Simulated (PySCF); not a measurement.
# CH3F (fluoromethane) at BCCD(T)/STO-3G

What is the energy change on altering one bond length of CH3F (fluoromethane) at BCCD(T)/STO-3G? 

The calculation is run with PySCF 2.14.0.

8 further runs of the same task are left out: 8 set aside as unsound or not needed.

## (1) Starting point

CH3F: 5 atoms, total charge 0, spin state singlet. SMILES: `CF`. The shape is that of a PBE0-D4/def2-TZVP optimisation.

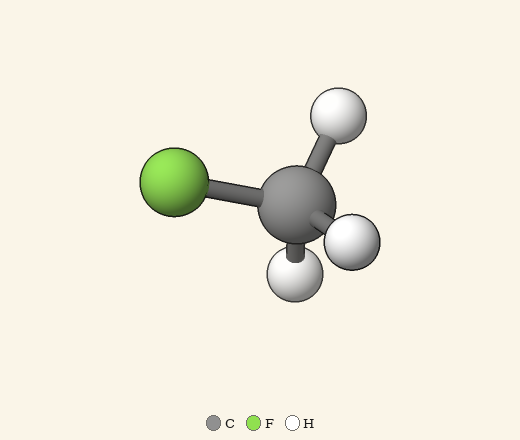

Viewed from a chosen angle; carbon grey, fluorine green, hydrogen white.

## (2) The energy at BCCD(T)/STO-3G

job.py reads:

```python
from pyscf import gto, scf, cc
from pyscf.cc.bccd import bccd_kernel_

system = gto.Mole()
system.atom = '''
C   -0.050700   0.032900   0.007800
F    1.094100  -0.710500  -0.168600
H   -0.918700  -0.626900  -0.058000
H   -0.104800   0.796000  -0.772000
H   -0.019800   0.508500   0.990700
'''
system.charge = 0
system.basis = 'sto-3g'
system.spin = 0
system.verbose = 4
system.max_memory = 1860
system.build()

mf = scf.RHF(system)
mf.conv_tol = 1e-10
mf.kernel()
if not mf.converged:
    mf = mf.newton().run(mf.mo_coeff, mf.mo_occ)

mycc = cc.CCSD(mf, frozen=2).run()
mycc = bccd_kernel_(mycc, diis=True)
e_t = mycc.ccsd_t()
e_final = mycc.e_tot + e_t
print('Final energy', e_final)
```

Started as:

```console
$ OMP_NUM_THREADS=1 python job.py
```

The log of the run:

```text
PySCF version 2.14.0

[... 55 lines left out ...]
converged SCF energy = -137.168416395653
[... 12 lines left out ...]
Init t2, MP2 energy = -137.236208893755  E_corr(MP2) -0.067792498101992
[... 10 lines left out ...]
CCSD converged
[... 24 lines left out ...]
CCSD converged
[... 22 lines left out ...]
CCSD converged
[... 3 lines left out ...]
******** <class 'pyscf.cc.ccsd.CCSD'> ********
CC2 = 0
CCSD nocc = 7, nmo = 11
frozen orbitals 2
max_cycle = 50
direct = 0
conv_tol = 1e-07
conv_tol_normt = 1e-05
diis_space = 6
diis_start_cycle = 0
diis_start_energy_diff = 1e+09
Init E_corr(CCSD) = -0.0939930257102208
cycle = 1  E_corr(CCSD) = -0.0939992299678003  dE = -6.20425758e-06  norm(t1,t2) = 0.000127
cycle = 2  E_corr(CCSD) = -0.0939968789742363  dE = 2.35099356e-06  norm(t1,t2) = 1.46425e-05
cycle = 3  E_corr(CCSD) = -0.093996787050346  dE = 9.19238903e-08  norm(t1,t2) = 4.47916e-06
CCSD converged
E(CCSD) = -137.2615253132182  E_corr = -0.09399678705034599
BCC iter:    2  E:    -137.261525313218  dE:    6.411e-07  |t1|:    8.908e-06
CCSD(T) correction = -0.000939542500185185
Final energy -137.26246485571835
```

It took 0.74 s on 1 thread of Intel Xeon Platinum 8488C (Sapphire Rapids), shared host; peak memory 0.1 GiB.

## (3) The distorted shape

run.py reads:

```python
from pyscf import gto, cc
from pyscf.cc.bccd import bccd_kernel_

mol = gto.Mole()
mol.atom = [
    ('C', (0.383276, 0.362782, 0.040698)),
    ('F', (1.528076, -0.380618, -0.135702)),
    ('H', (-0.918700, -0.626900, -0.058000)),
    ('H', (0.329176, 1.125882, -0.739102)),
    ('H', (0.414176, 0.838382, 1.023598)),
]
mol.basis = 'sto-3g'
mol.verbose = 3
mol.max_memory = 1860
mol.build()

mf = mol.RHF()
mf.conv_tol = 1e-10
mf.kernel()
if not mf.converged:
    mf = mf.newton().run(mf.mo_coeff, mf.mo_occ)

mycc = cc.CCSD(mf, frozen=2).run()
mycc = bccd_kernel_(mycc, diis=True)
e_t = mycc.ccsd_t()
energy = mycc.e_tot + e_t
print('E(%s) = %.9f' % ('BCCD(T)', energy))
```

Started as:

```console
$ OMP_NUM_THREADS=1 python run.py
```

The log of the run:

```text
converged SCF energy = -137.051129902431
E(CCSD) = -137.1801661960561  E_corr = -0.1290362936249352
BCCD loop starts.

[... 22 lines left out ...]
CCSD converged
[... 23 lines left out ...]
CCSD converged
[... 20 lines left out ...]
CCSD converged
[... 3 lines left out ...]
******** <class 'pyscf.cc.ccsd.CCSD'> ********
CC2 = 0
CCSD nocc = 7, nmo = 11
frozen orbitals 2
max_cycle = 50
direct = 0
conv_tol = 1e-07
conv_tol_normt = 1e-05
diis_space = 6
diis_start_cycle = 0
diis_start_energy_diff = 1e+09
Init E_corr(CCSD) = -0.130074693619809
cycle = 1  E_corr(CCSD) = -0.130075037663811  dE = -3.44044002e-07  norm(t1,t2) = 1.00242e-05
cycle = 2  E_corr(CCSD) = -0.130074926912905  dE = 1.10750906e-07  norm(t1,t2) = 1.8916e-06
cycle = 3  E_corr(CCSD) = -0.130074955194457  dE = -2.8281553e-08  norm(t1,t2) = 7.54945e-07
CCSD converged
E(CCSD) = -137.1798553112256  E_corr = -0.1300749551944575
BCC iter:    3  E:    -137.179855311226  dE:   -7.885e-08  |t1|:    1.840e-06
CCSD(T) correction = -0.00223593556742878
E(BCCD(T)) = -137.182091247
```

Run time: 1.2 s. Hardware: 1 thread of Intel Xeon Platinum 8488C (Sapphire Rapids), shared host; peak memory 0.12 GiB.

## (4) Summary of results

At BCCD(T)/STO-3G, 2 core orbitals frozen:

| quantity | value |
| --- | --- |
| first shape: total energy | -137.26246 Eh |
| first shape: correlation energy (2 core orbitals frozen) | -94.0 mEh |
| first shape: (T) correction | -0.94 mEh |
| distorted shape: total energy | -137.18209 Eh |
| distorted shape: correlation energy (2 core orbitals frozen) | -131.0 mEh |
| distorted shape: (T) correction | -2.24 mEh |
| energy change with the C1–H3 bond stretched from 1.092 to 1.638 Å | 2.187 eV |

In words: With the C1–H3 bond stretched from 1.092 to 1.638 Å the energy rises by 2.19 eV (211 kJ/mol). The first shape isn't relaxed at this level, so the change isn't measured from a minimum. A restricted reference can't describe the breaking bond well at this length. The minimal basis adds a large error of its own. The triples (first shape) make up 1.0 % of the correlation energy. The triples (distorted shape) make up 1.7 % of the correlation energy.
